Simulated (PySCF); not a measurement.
```xyz
9

B     1.6619    0.2097    0.2671
O     0.3703    0.1877   -0.0762
B    -0.9339    0.3368   -0.3575
N    -1.7156   -0.6896   -0.8850
I    -1.8520    2.2622    0.0288
H     1.9734   -0.1113    1.3929
H     2.4820    0.5309   -0.5642
H    -2.6991   -0.5821   -1.0851
H    -1.3373   -1.6108   -1.0648
```

Geometry: PBE0-D3(BJ)/def2-SVP.

All numbers below come from PySCF 2.14.0, PBE0/pcJ-1 I:dyall-v2z, SCF density, gas phase, X2C.

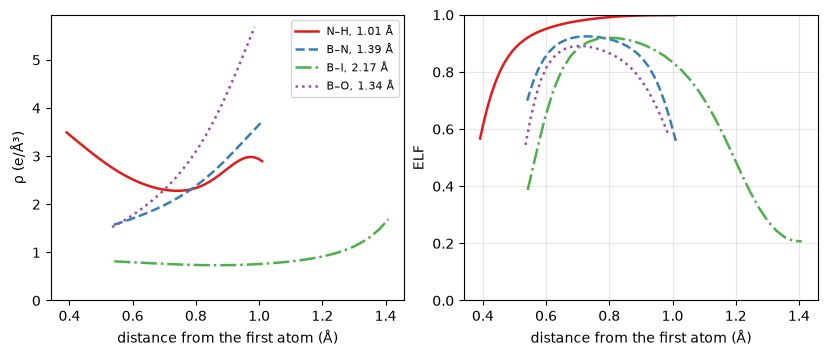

B₂H₄INO. Total electron density and ELF along straight lines between neighbouring atoms. The curves leave out the atomic cores.

**Compare the contacts.**

N–H (1.01 Å): ρ at the midpoint is about 2.9 e/Å³; the ELF climbs to about 1 towards the hydrogen, as it does in any bond to H: a covalent bond by its length.
B–N (1.39 Å): ρ at the midpoint is about 2 e/Å³; the ELF peaks at about 0.90 between the atoms: a short, strongly polar bond.
B–I (2.17 Å): ρ is about 0.8 e/Å³ halfway; the ELF peaks at about 0.90 in the valence shell of B, 0.8 Å from its nucleus, and is about 0.75 at the midpoint.
B–O (1.34 Å): ρ is about 2.1 e/Å³ halfway; the ELF peaks at about 0.90 between the atoms; a short, strongly polar bond.

Cost: the PBE0/pcJ-1 I:dyall-v2z NMR shielding run behind this (9 atoms in its input) took 3.1 min of wall time on one thread of Intel Xeon at 2.6 GHz, with a peak memory of 1.5 GiB. The host was shared with other jobs.
